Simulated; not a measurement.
# AlTlS2 (I-III-VI2 or I-V-VI2 ordering on rocksalt lattice): the dielectric function from several functionals, part 2 of 2

How does AlTlS2 (I-III-VI2 or I-V-VI2 ordering on rocksalt lattice) absorb light if electrons and holes don't interact? Plan: optics with PBE on 6×6×4; optics with r2SCAN on 6×6×4; optics with LDA on 6×6×4.

Plane waves, PAW; no local fields, no excitons; no spin-orbit coupling unless a run is so named. Earlier steps stand in the parts before.

## (4) Optics, LDA

input.yaml reads:

```yaml
crystal:
  lattice:
    - [4.0045938007, 0.0, 0.0]
    - [0.0, 4.0045938007, 0.0]
    - [0.0, 0.0, 5.3291993313]
  atoms:
    - { symbol: Tl, position: [0.0, 0.0, 0.0] }
    - { symbol: S, position: [0.0, 0.0, 0.5] }
    - { symbol: Al, position: [0.5, 0.5, 0.5] }
    - { symbol: S, position: [0.5, 0.5, 0.0] }
kpoints:
  mp_grid: { grid: [6, 6, 4] }
hamiltonian:
  xc: lda
scf:
  occupations: { method: fermi_dirac, width: 0.02 }
output:
  optics: { e_range: [0, 12], de: 0.05, sigma: 0.1, bands: auto }
  write_density: true
  write_potential: true
  elf: true
  volumetric_format: npy
```

Command:

```sh
> dft run input.yaml --threads 4 --pin off --max-ram 3686MiB --backend cpu --events-out ev --progress --plain --runs-dir out
```

What it wrote:

```text
Warning: RAYON_NUM_THREADS=4 ignored (pool sized by the plan → 4); use --threads N
Engine: dft, aarch64-unknown-linux-gnu
Pseudopotentials: kind: paw
Pseudopotential: Tl, paw, valence charge 13, recommended cutoff 420 eV (normal), Tl.paw
Pseudopotential: S, paw, valence charge 6, recommended cutoff 420 eV (normal), S.paw
Pseudopotential: Al, paw, valence charge 3, recommended cutoff 420 eV (normal), Al.paw
Functional definition: SPW92
  exchange = slater_x
  correlation = pw_c
Crystal: 4 atoms, lattice volume = 85.463 Å³
Basis set: ecut = 420 eV, 1641 PW (Γ)
Bands: 18, of which v1, the nominal top of the filled ones, is band 14 counted from 1 (13 counted from 0)
Symmetry: 16 space group operations
Space group: P4/mmm (ITA 123), of the structure as read, at distance tolerance 4.4e-5 Å
k-points: 30 of 144
Non-local potential: Tl, projectors of the file, l = 0: 2, l = 1: 2, l = 2: 2, l = 3: 1
Non-local potential: S, projectors of the file, l = 0: 2, l = 1: 2, l = 2: 2
Non-local potential: Al, projectors of the file, l = 0: 2, l = 1: 2, l = 2: 1
PAW form: soft (Blöchl's): semilocal exchange-correlation on the pseudo side does not see the compensation charge
PAW frozen core: Tl, regenerated for the run's functional, and the local potential with it (the file was generated under x = pbe(κ = 0.804, μ = 0.2195149727645171), c = pbe(β = 0.06672455060314922))
PAW frozen core: S, regenerated for the run's functional, and the local potential with it (the file was generated under x = pbe(κ = 0.804, μ = 0.2195149727645171), c = pbe(β = 0.06672455060314922))
PAW frozen core: Al, regenerated for the run's functional, and the local potential with it (the file was generated under x = pbe(κ = 0.804, μ = 0.2195149727645171), c = pbe(β = 0.06672455060314922))
PAW one-centre angular grid: Tl, 590 points (default); XC on 64 Gauss nodes
PAW one-centre angular grid: S, 110 points (default); XC on 64 Gauss nodes
PAW one-centre angular grid: Al, 110 points (default); XC on 64 Gauss nodes
Initial density: superposition of atomic densities (neutral atoms: chi_scale 0, normalization atom), corrected by the library's trained network
Initial wavefunctions: pseudopotential atomic-orbital guess
Functional: x = slater, c = lda
SCF iter   1: F=—  HF=-13399.756680 eV  |F-HF|=—  |Δ(HF+E_count)|=         —  Δρ=5.62e-3  dr2=2.50e-2  ethr=1.77e-3  ⟨swp⟩=6.2  Hψ=2884  notcnv=0
preconditioner: auto → Resta (q_TF=auto, 2.265 Å⁻¹)  ε∞=5.0  [insulator: Δε(μ)=0.086 eV  Ē_g=10.569 eV  σ=0.020 eV  W_gap=0.79  n_scr=18 (ndim 8)  ℏωp=21.3 eV  f_vac=0.000  D(μ)=1.13/eV (n_scr^D=2)  ε∞_Penn≈5.0]
SCF iter   2: F=—  HF=-13399.750843 eV  |F-HF|=—  |Δ(HF+E_count)|=   5.84e-3  Δρ=2.69e-3  dr2=4.39e-3  ethr=8.93e-5  ⟨swp⟩=2.9  Hψ=1147  notcnv=0  defer=6
SCF iter   3: F=—  HF=-13399.749532 eV  |F-HF|=—  |Δ(HF+E_count)|=   1.31e-3  Δρ=6.74e-4  dr2=3.72e-4  ethr=1.57e-5  ⟨swp⟩=2.5  Hψ=910  notcnv=0  defer=7
SCF iter   4: F=—  HF=-13399.749449 eV  |F-HF|=—  |Δ(HF+E_count)|=   8.36e-5  Δρ=1.63e-4  dr2=2.83e-5  ethr=1.33e-6  ⟨swp⟩=2.2  Hψ=720  notcnv=0  defer=7
SCF iter   5: F=—  HF=-13399.749446 eV  |F-HF|=—  |Δ(HF+E_count)|=   2.54e-6  Δρ=4.08e-5  dr2=1.03e-6  ethr=1.01e-7  ⟨swp⟩=2.3  Hψ=730  notcnv=0  defer=7
SCF iter   6: F=—  HF=-13399.749447 eV  |F-HF|=—  |Δ(HF+E_count)|=   7.74e-7  Δρ=4.74e-6  dr2=2.37e-8  ethr=3.66e-9  ⟨swp⟩=2.3  Hψ=903  notcnv=0  defer=7
SCF iter   7: F=—  HF=-13399.749447 eV  |F-HF|=—  |Δ(HF+E_count)|=   5.80e-9  Δρ=9.30e-7  dr2=1.34e-9  ethr=8.46e-11  ⟨swp⟩=2.2  Hψ=758  notcnv=0  defer=7
SCF iter   8: F=—  HF=-13399.749447 eV  |F-HF|=—  |Δ(HF+E_count)|=  2.69e-10  Δρ=3.78e-7  dr2=1.16e-10  ethr=4.79e-12  ⟨swp⟩=2.0  Hψ=895  notcnv=0  defer=7
SCF iter   9: F=-13399.749447 eV  HF=-13399.749447 eV  |F-HF|=9.09e-12  |Δ(HF+E_count)|=  5.46e-12  Δρ=6.20e-8  dr2=3.92e-12  ethr=1.00e-12  ⟨swp⟩=4.0  Hψ=1484  notcnv=0
SCF 1 converged in 9 iterations: F = -13399.749447 eV  dr2 = 3.92e-12
NSCF: frozen V_eff on 30 k-points
Optics k sum: 0 of 30 k-points
[...]
output.optics: what the bands over the 69 summed would add to eps1, eps2 and the energy-loss function is held between a lower and an upper bound (8 Lanczos steps). eps1, eps2 and their loss function (loss_summed_bands) are given on every row as the summed bands alone make them. Along an axis, on a row where the two bounds hold the loss function to about 1 % of the greater of itself and 0.5 % of |1/eps|, its cell (loss_completed) is given, with the completed eps1 and eps2 that it is formed of (a cell that is left empty reads nan in the table and null in the record). The two bounds hold it so along every axis on all 240 rows up to 12.000 eV. The run works to bound the rows up to 27.656 eV and no higher ones: a peak of the loss function over that energy may be left empty with no warning. To have the run work for it, set output.optics.bands.spectra_wanted_up_to to a higher energy. perfect_screening_sum, loss_f_sum_n_eff and, beside carriers, perfect_screening_limit are those of loss_summed_bands: over the bounded function the two sums would run over rows that are not all bounded, and lack what the bands left out lay past the top of the energy grid. Bounded is said of the bands left out alone, which are those that the basis at basis.ecutwfc holds: it says nothing of that cutoff, of the k-point mesh, of what the sum inside its cells errs by (eps2_relative_error), of the factors of all_electron_strengths, nor of how far the SCF is converged. The bands left out are taken at the k-points, and what their mean over the points' cells stands off that by is in neither bound: the run's estimate of it, which the test of a row counts in, is 0.36 % of |eps| at the most among the values given; where the mean stood off by over 0.5 % the points' spread read 0.1 to 3 times that
SCF converged after 9 iterations
Free energy (F): -13399.749447 eV
Harris-Foulkes:  -13399.749447 eV  (|F-HF|=9.09e-12)
Internal energy: -13399.747002 eV  (E = F + TS)
E sigma→0 (E₀):  -13399.748225 eV
Entropy (-TS):   -0.002445 eV (-0.611 meV/atom)
Fermi energy:    7.907792 eV
--- Per-component energies (eV) ---
  E_band       = 1.963860
  E_kinetic    = 568.173664
  E_local      = -1357.630701  (includes V_loc(G=0)·N_el)
  E_nonlocal   = 392.342664
  E_hartree    = 518.540851
  E_xc         = -458.852832
  E_vxc        = -345.520184  (∫ρ·V_xc dr)
  E_paw        = -11450.310182  (= ΣΔE_a)
  E_vpaw       = -292.483353  (= ΣTr[D̂ρ^β])
  E_aug_tail   = 0.000032  (compensation charges beyond the density's cutoff)
  E_ewald      = -1612.231050
  E_core_change = 0.220551  (= ΣΔE_core)
  E_smearing   = -0.002445  (= −TS)
  E_closure    = -0.000000  (closes the sum)
  Σ components = -13399.749447   (vs F -13399.749447, Δ=0.00e0)
--- Band table (eV; the first three rows and the last of 30) ---
  k-point 0: bands = ["-6.4502", "-5.4967", "-3.3904", "-3.2902", "-3.2775", "-3.2775", "-2.4252", "1.9259", "3.5863", "3.9700", "3.9700", "5.1705", "5.4740", "5.7016", "5.7016", "10.9229", "14.0733", "14.0733"]
  k-point 1: bands = ["-6.2163", "-5.5129", "-3.3898", "-3.2900", "-3.2871", "-3.2871", "-2.9870", "1.7923", "3.2865", "4.2085", "4.2085", "5.3824", "5.4324", "5.4324", "7.5644", "11.0911", "12.7435", "13.3157"]
  k-point 2: bands = ["-5.8097", "-5.6492", "-3.5477", "-3.3892", "-3.2966", "-3.2966", "-3.2898", "1.9811", "2.4602", "4.7951", "4.7951", "4.8136", "4.8136", "7.9562", "7.9832", "11.3245", "11.4063", "12.2108"]
  k-point 29: bands = ["-5.5147", "-5.0105", "-3.6089", "-3.3702", "-3.3702", "-3.1181", "-2.3120", "1.3083", "2.3305", "3.0486", "3.0486", "3.1282", "3.1282", "8.4090", "8.6064", "11.1838", "12.2738", "12.9709"]
```

Run time: 51 s. Hardware: 4 threads of Arm Neoverse V1, shared host; peak memory 0.82 GiB.

From the head of optics.tsv:

```
# eps2_relative_error = 0.0027
# drude_weight_relative_error = 0.0500
# drude_damping_ev = 0e0
# drude_plasma_energy_squared_ev2(xx yy zz xy xz yz) = 24.523027 24.523027 59.399942 -0.000000 0.000000 -0.000000
# drude_plasma_energy_ev(xx yy zz) = 4.952073 4.952073 7.707136
# f_sum_n_eff(xx yy zz) = 25.711582 25.711582 25.935889 of n_electrons = 28.000000
# n_bands = 69
# n_bands_set_by = photon_energy
# valid_up_to_ev = 33.291682
```

The dielectric function from optics.tsv (yy equals xx), one row in 6 (narrow peaks fall between the rows):

```
E (eV)  ε₂ xx  ε₂ zz     ε₁ xx      ε₁ zz
  0.05   3.78  12.76  -9742.30  -23715.00
  0.35  61.43  37.80   -220.39    -470.20
  0.65   2.20   1.49    -59.91    -141.93
  0.95   0.41   0.26    -21.17     -59.16
  1.25   0.12   0.31     -6.61     -29.20
  1.55   0.06   0.17      1.01     -14.26
  1.85   0.22   0.37      6.82      -4.18
  2.15   2.38   2.54     12.91       5.31
  2.45   9.70  13.63     15.80       6.18
  2.75  16.57  16.95     13.64       3.79
  3.05  19.97  13.56      5.85      -4.20
  3.35  14.08  11.93      0.47      -4.37
  3.65  13.98   9.24      1.81      -3.38
  3.95  13.10   7.75      0.03      -3.44
  4.25  10.65   5.87     -1.28      -2.19
  4.55  10.06   5.98     -0.55      -0.74
  4.85   9.84   6.18     -1.28      -0.10
  5.15   9.71   7.68     -2.27       0.19
  5.45   7.97   7.48     -3.17      -1.59
  5.75   6.72   6.38     -3.31      -2.24
  6.05   5.63   5.56     -3.17      -2.04
  6.35   4.49   4.72     -2.68      -1.94
  6.65   4.22   4.09     -1.77      -1.06
  6.95   4.59   4.86     -1.49       1.04
  7.25   4.43   7.89     -1.89      -2.14
  7.55   3.99   5.64     -1.47      -3.71
  7.85   3.89   3.90     -1.93      -3.61
  8.15   3.78   3.21     -1.84      -2.77
  8.45   3.25   3.13     -2.42      -2.41
  8.75   2.52   2.89     -2.03      -2.48
  9.05   2.24   2.61     -1.57      -2.55
  9.35   2.56   2.20     -1.26      -2.44
  9.65   2.45   1.84     -1.54      -2.32
  9.95   2.23   1.48     -1.64      -2.23
 10.25   1.81   1.09     -1.72      -1.92
 10.55   1.52   0.93     -1.50      -1.54
 10.85   1.29   0.84     -1.26      -1.30
 11.15   1.18   0.77     -1.05      -1.05
 11.45   1.22   0.84     -0.95      -0.88
 11.75   1.06   0.73     -0.89      -0.82
```

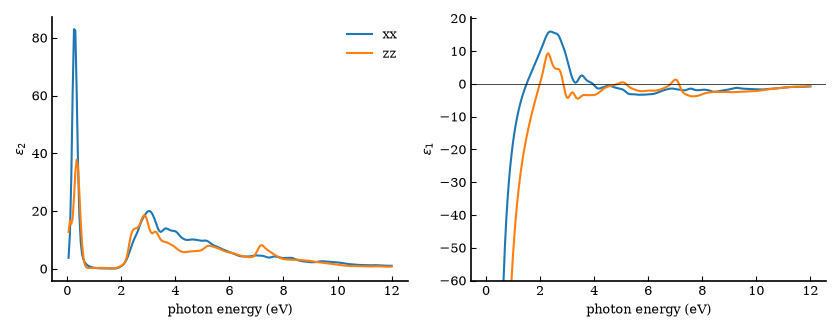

Imaginary (left) and real part (right) of the dielectric function. The free carriers drive ε₁ far below the frame at low energy.

Tallest peaks of ε₂ (mean of the periodic axes): 66.2 at 0.30 eV, 18.7 at 2.90 eV, 12.4 at 3.65 eV.

## (5) The levels side by side

| level | mesh | tallest peak of ε₂ | time |
| --- | --- | --- | --- |
| PBE | 6×6×4 | 65.3 at 0.25 eV | 44 s |
| r2SCAN | 6×6×4 | 51.6 at 0.35 eV | 62 s |
| LDA | 6×6×4 | 66.2 at 0.30 eV | 51 s |

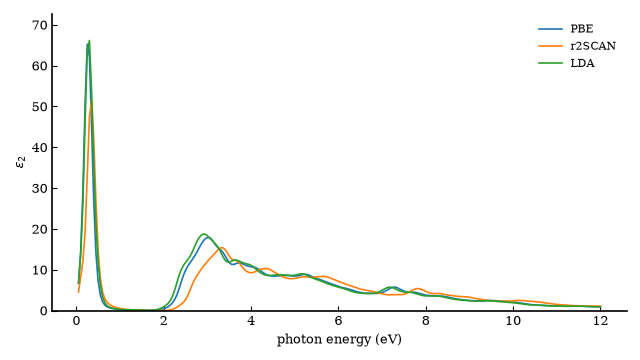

ε₂ by level, mean of the periodic axes.

## (6) Results

What follows sums up all 2 parts.

```
                  quantity            value
   tallest peak of ε₂, PBE  65.3 at 0.25 eV
tallest peak of ε₂, r2SCAN  51.6 at 0.35 eV
   tallest peak of ε₂, LDA  66.2 at 0.30 eV
```

**Reading.** The bands overlap (by 4.1 to 4.3 eV on the mesh), so no ε∞ is quoted there; free carriers add a Drude term, which without damping shows in ε₁ alone. For such bands the peaks and the Drude weight on a 6×6×4 mesh aren't converged.
